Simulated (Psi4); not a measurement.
**Property calculation, with input and output: CO2**

- system: CO2, SMILES O=C=O
- method: BP86/def2-TZVPPD, RKS (Psi4 1.11)

The geometry comes from this level: GFN2-xTB.

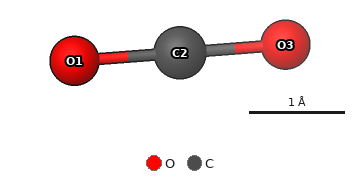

Figure 1. The structure as given in the input (ball-and-stick view, seen at a tilt; atoms are numbered from 1 in the order of the input).

**Input file (co2.py)**
```python
import psi4

psi4.set_memory(1600000000)
psi4.set_num_threads(1)
psi4.set_output_file('run.log', False)

molecule = psi4.geometry("""
0 1
O      0.69422869    -2.03994045     0.16480302
C      0.00032125     0.00017008     0.00018897
O     -0.69454994     2.03977038    -0.16497309
units au
symmetry c1
""")

psi4.set_options({
    'puream': True,
    'scf_type': 'pk',
    'dft_radial_points': 99,
    'dft_spherical_points': 590,
})

result, w = psi4.energy("bp86/def2-TZVPPD", molecule=molecule, return_wfn=True)
psi4.oeprop(w, "DIPOLE", "QUADRUPOLE", "MULLIKEN_CHARGES", "LOWDIN_CHARGES")
print(f'bp86/def2-TZVPPD energy: {result:.10f} Eh')
```

Launched with:
```bash
python co2.py
```

**Log**
```
heurer,

    h
    h
    h

    -----------------------------------------------------------------------

    Memory:     1.5 GiB
    Threads:    1
                ecpint, einsums, f̶o̶r̶t̶e̶, gauxc, gcp, g̶d̶m̶a̶, geometric, g̶p̶u̶_̶d̶f̶c̶c̶,
                i̶n̶t̶e̶g̶r̶a̶t̶o̶r̶x̶x̶, i̶p̶i̶, libefp, m̶d̶i̶, m̶p̶2̶d̶, m̶r̶c̶c̶, ooo,
                o̶p̶e̶n̶f̶e̶r̶m̶i̶o̶n̶p̶s̶i̶4̶, pcmsolver, p̶s̶i̶4̶f̶o̶c̶k̶c̶i̶, p̶s̶i̶x̶a̶s̶,
                p̶y̶e̶i̶n̶s̶u̶m̶s̶, r̶e̶s̶p̶, s̶i̶m̶i̶n̶t̶, s̶n̶s̶m̶p̶2̶,
                v̶2̶r̶d̶m̶_̶c̶a̶s̶s̶c̶f̶

   => Loading Basis Set <=

    Name: DEF2-TZVPPD
    Role: ORBITAL
    Keyword: BASIS

         ---------------------------------------------------------
                                   SCF
                              RKS Reference
                        1 Threads,   1525 MiB Core
         ---------------------------------------------------------

  ==> Geometry <==

    Molecular point group: c1
    Full point group: Cs

    Geometry (in Bohr), charge = 0, multiplicity = 1:

       Center              X                  Y                   Z               Mass
    ------------   -----------------  -----------------  -----------------  -----------------
         O            0.692260445255    -2.047248622569     0.000000000000    15.994914619570
         C            0.000402807271     0.000186188145     0.000000000000    12.000000000000
         O           -0.692562646759     2.047108937063    -0.000000000000    15.994914619570

  Running in c1 symmetry.

  Rotational constants: A = 18739110.25063  B =      0.40293  C =      0.40293 [cm^-1]
  Rotational constants: A = 561784392276.89490  B =  12079.56476  C =  12079.56450 [MHz]
  Nuclear repulsion =   59.228958280880633

  Charge       = 0
  Multiplicity = 1
  Electrons    = 22
  Nalpha       = 11
  Nbeta        = 11

  ==> Algorithm <==

  SCF Algorithm Type is PK.
  DIIS enabled.
  MOM disabled.
  Fractional occupation disabled.
  Guess Type is SAD.
  Energy threshold   = 1.00e-06
  Density threshold  = 1.00e-06
  Integral threshold = 1.00e-12

  ==> Primary Basis <==

  Basis Set: DEF2-TZVPPD
    Blend: DEF2-TZVPPD
    Number of shells: 41
    Number of basis functions: 117
    Number of Cartesian functions: 135
    Spherical Harmonics?: true
    Max angular momentum: 3

  ==> DFT Potential <==

   => LibXC <=

    Version 7.1.2

   => Composite Functional: BP86 <=

    BP86 GGA Exchange-Correlation Functional

    Deriv               =              1
    GGA                 =           TRUE
    Meta                =          FALSE

    Exchange Hybrid     =          FALSE
    MP2 Hybrid          =          FALSE

   => Exchange Functionals <=

    1.0000     XC_GGA_X_B88

   => Correlation Functionals <=

    1.0000     XC_GGA_C_P86

   => LibXC Density Thresholds  <==

    XC_GGA_C_P86:  1.00E-15
    XC_GGA_X_B88:  1.00E-15

   => Molecular Quadrature <=

    Radial Scheme          =       TREUTLER
    Pruning Scheme         =           NONE
    Nuclear Scheme         =       TREUTLER

    Blocking Scheme        =         OCTREE
    BS radius alpha        =              1
    Pruning alpha          =              1
    Radial Points          =             99
    Spherical Points       =            590
    Total Points           =         171586
    Total Blocks           =           1316
    Max Points             =            256
    Max Functions          =            115
    Weights Tolerance      =       1.00E-15

  ==> Integral Setup <==

  Using in-core PK algorithm.
   Calculation information:
      Number of atoms:                   3
      Number of AO shells:              41
      Number of primitives:             68
      Number of atomic orbitals:       135
      Number of basis functions:       117

      Integral cutoff                 1.00e-12
      Number of threads:                 1

  Performing in-core PK
  Using 47658312 doubles for integral storage.
  We computed 360270 shell quartets total.
  Whereas there are 371091 unique shell quartets.

  ==> DiskJK: Disk-Based J/K Matrices <==

    J tasked:                  Yes
    K tasked:                   No
    wK tasked:                  No
    Memory [MiB]:             1029
    Schwarz Cutoff:          1E-12

  Cached 20.1% of DFT collocation blocks in 0.103 [GiB].

  Minimum eigenvalue in the overlap matrix is 9.2945108943E-05.
  Reciprocal condition number of the overlap matrix is 1.2457275719E-05.
    Using symmetric orthogonalization.

  ==> Pre-Iterations <==

  SCF Guess: Superposition of Atomic Densities via on-the-fly atomic UHF (no occupation information).

   -------------------------
    Irrep   Nso     Nmo
   -------------------------
     A        117     117
   -------------------------
    Total     117     117
   -------------------------

  ==> Iterations <==

                        Total Energy        Delta E     RMS |[F,P]|

   @RKS iter SAD:  -188.35451210754329   -1.88355e+02   0.00000e+00
   @RKS iter   1:  -188.49337200688379   -1.38860e-01   6.37753e-03 ADIIS/DIIS
   @RKS iter   2:  -188.19412419236789    2.99248e-01   1.00905e-02 ADIIS/DIIS
   @RKS iter   3:  -188.65682596798618   -4.62702e-01   1.79313e-03 ADIIS/DIIS
   @RKS iter   4:  -188.67393570258980   -1.71097e-02   2.11668e-04 ADIIS/DIIS
   @RKS iter   5:  -188.67420679522917   -2.71093e-04   1.64067e-05 DIIS
   @RKS iter   6:  -188.67420773863731   -9.43408e-07   7.32588e-06 DIIS
   @RKS iter   7:  -188.67420783374752   -9.51102e-08   6.20404e-06 DIIS
   @RKS iter   8:  -188.67420802655917   -1.92812e-07   1.47261e-07 DIIS
  Energy and wave function converged.

  ==> Post-Iterations <==

   Electrons on quadrature grid:
      Ntotal   =   22.0000000313 ; deviation = 3.135e-08

    Orbital Energies [Eh]
    ---------------------

    Doubly Occupied:

       1A    -18.847322     2A    -18.847302     3A    -10.066261
       4A     -1.083870     5A     -1.047432     6A     -0.506473
       7A     -0.477851     8A     -0.477851     9A     -0.469772
      10A     -0.337562    11A     -0.337562

    Virtual:

      12A     -0.025968    13A     -0.002410    14A     -0.002410
      15A      0.049413    16A      0.053240    17A      0.053240
      18A      0.073757    19A      0.097232    20A      0.097232
      21A      0.113618    22A      0.176893    23A      0.176893
      24A      0.184110    25A      0.250906    26A      0.285951
      27A      0.285951    28A      0.324897    29A      0.332193
      30A      0.332193    31A      0.360635    32A      0.393800
      33A      0.393800    34A      0.454526    35A      0.454527
      36A      0.465854    37A      0.504076    38A      0.504076
      39A      0.517731    40A      0.517731    41A      0.525442
      42A      0.647808    43A      0.771234    44A      0.799141
      45A      0.799591    46A      0.799591    47A      0.828735
      48A      0.828735    49A      0.851991    50A      0.851991
      51A      0.911721    52A      1.038322    53A      1.119702
      54A      1.122204    55A      1.122205    56A      1.540256
      57A      1.540256    58A      1.543280    59A      1.543280
      60A      1.724080    61A      1.725190    62A      1.741645
      63A      1.741645    64A      1.843587    65A      1.843587
      66A      1.971571    67A      2.252382    68A      2.318078
      69A      2.318078    70A      2.468364    71A      2.502186
      72A      2.502186    73A      2.733323    74A      2.733324
      75A      2.838462    76A      2.838462    77A      2.849842
      78A      2.849842    79A      2.904352    80A      2.904352
      81A      3.087064    82A      3.197919    83A      3.339608
      84A      3.339609    85A      3.555756    86A      3.637056
      87A      3.753115    88A      3.753117    89A      4.840143
      90A      4.941270    91A      4.941270    92A      5.018141
      93A      5.018141    94A      5.084491    95A      5.104046
      96A      5.104046    97A      5.737546    98A      5.737546
      99A      5.976647   100A      6.084484   101A      6.084485
     102A      6.262330   103A      6.262330   104A      6.289836
     105A      6.289836   106A      6.321337   107A      6.321338
     108A      6.705477   109A      6.705479   110A      6.819930
     111A      6.999849   112A      6.999849   113A      7.384948
     114A      7.698286   115A     24.114327   116A     43.636620
     117A     43.912270

    Final Occupation by Irrep:
              A
    DOCC [    11 ]
    NA   [    11 ]
    NB   [    11 ]

  @RKS Final Energy:  -188.67420802655917

   => Energetics <=

    Nuclear Repulsion Energy =             59.2289582808806330
    One-Electron Energy =                -374.6041324978735929
    Two-Electron Energy =                 149.3129173920656001
    DFT Exchange-Correlation Energy =     -22.6119512016318147
    Empirical Dispersion Energy =           0.0000000000000000
    VV10 Nonlocal Energy =                  0.0000000000000000
    Total Energy =                       -188.6742080265591710

Computation Completed

Properties will be evaluated at   0.000000,   0.000000,   0.000000 [a0]

Properties computed using the SCF density matrix

 Multipole Moments:

 ------------------------------------------------------------------------------------
     Multipole            Electronic (a.u.)      Nuclear  (a.u.)        Total (a.u.)
 ------------------------------------------------------------------------------------

 L = 1.  Multiply by 2.5417464519 to convert [e a0] to [Debye]
 Dipole X            :          0.0002165           -0.0000008            0.0002157
 Dipole Y            :          0.0002319           -0.0000004            0.0002316
 Dipole Z            :          0.0000000           -0.0000000            0.0000000
 Magnitude           :                                                    0.0003165

 ------------------------------------------------------------------------------------

	total time  =          9 seconds =       0.15 minutes

Properties will be evaluated at   0.000000,   0.000000,   0.000000 [a0]
OEProp: No title given, name of density matrix used for the following properties is 'SCF density'

 Multipole Moments:

 ------------------------------------------------------------------------------------
     Multipole            Electronic (a.u.)      Nuclear  (a.u.)        Total (a.u.)
 ------------------------------------------------------------------------------------

 L = 1.  Multiply by 2.5417464519 to convert [e a0] to [Debye]
 Dipole X            :          0.0002165           -0.0000008            0.0002157
 Dipole Y            :          0.0002319           -0.0000004            0.0002316
 Dipole Z            :          0.0000000           -0.0000000            0.0000000
 Magnitude           :                                                    0.0003165

 L = 2.  Multiply by 1.3450342976 to convert [e a0^2] to [Debye ang]
 Quadrupole XX       :        -18.9715406            7.6709413          -11.3005993
 Quadrupole XY       :         23.6296800          -22.6798430            0.9498370
 Quadrupole XZ       :          0.0000000            0.0000000            0.0000000
 Quadrupole YY       :        -80.8426749           67.0550556          -13.7876193
 Quadrupole YZ       :         -0.0000000           -0.0000000           -0.0000000
 Quadrupole ZZ       :        -10.9793388            0.0000000          -10.9793388
 Traceless XX        :         17.9596442          -17.2377243            0.7219199
 Traceless YY        :        -43.9114901           42.1463900           -1.7651002
 Traceless ZZ        :         25.9518459          -24.9086656            1.0431803

 ------------------------------------------------------------------------------------
  Mulliken Charges: (a.u.)
   Center  Symbol    Alpha    Beta     Spin     Total
       1     O     4.13774  4.13774  0.00000 -0.27548
       2     C     2.72459  2.72459  0.00000  0.55082
       3     O     4.13767  4.13767  0.00000 -0.27534

   Total alpha = 11.00000, Total beta = 11.00000, Total charge =  0.00000

  Lowdin Charges: (a.u.)
   Center  Symbol    Alpha    Beta     Spin     Total
       1     O     3.88380  3.88380  0.00000  0.23241
       2     C     3.23245  3.23245  0.00000 -0.46489
       3     O     3.88376  3.88376  0.00000  0.23248

  Total alpha = 11.00000, Total beta = 11.00000, Total charge =  0.00000
```

**Standard output**
```
bp86/def2-TZVPPD energy: -188.6742080266 Eh
```

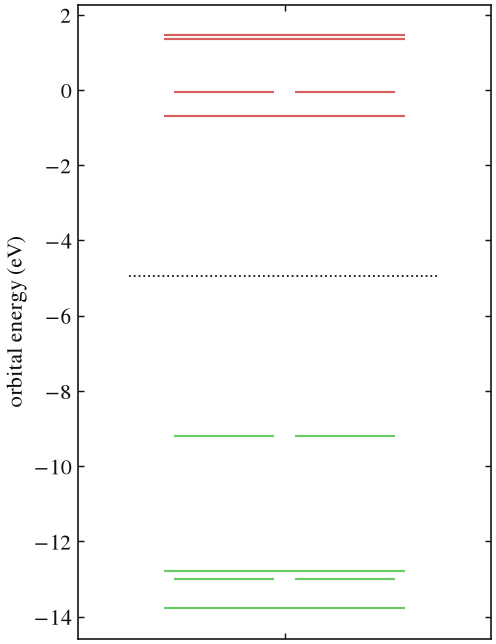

Figure 2. Orbital energies near the frontier; the dotted line parts filled from empty levels, and levels within 0.02 eV of each other stand side by side. Highest filled −9.19 eV, lowest empty −0.71 eV, 8.48 eV apart.

**Summary**

- outcome: converged
- total energy: −188.674208 hartree
- basis functions: 117
- HOMO: −9.19 eV
- LUMO: −0.71 eV
- dipole moment: 0.00 D
- hardware: 1 thread of AMD EPYC (Zen 3), 24 GiB of memory available, shared host
- wall time: 11 s
- peak memory: 0.67 GiB
